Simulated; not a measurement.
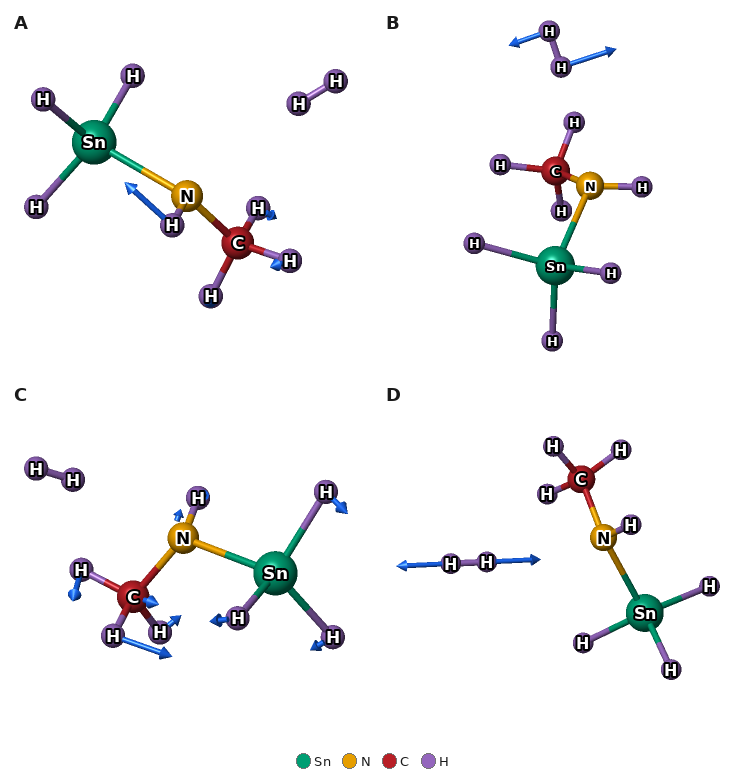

4 normal modes of one molecule or complex, as arrows. Harmonic vibrations computed with RKS PBE0-D4/def2-TZVP, core potentials on Sn at a stationary point of the same level.

Question: Match the panels to the wavenumbers 199 cm⁻¹, 404 cm⁻¹, 1381 cm⁻¹, 4326 cm⁻¹.

Answer: A: 1381 cm⁻¹, angle bending
B: 404 cm⁻¹
C: 199 cm⁻¹
D: 4326 cm⁻¹, H–H stretching

Cost: a run of the PBE0-D4/def2-TZVP vibrational analysis behind this (12 atoms in its input) took 2.1 min on 4 threads of Arm Neoverse V1. The host was shared with other jobs. The program was a development build.
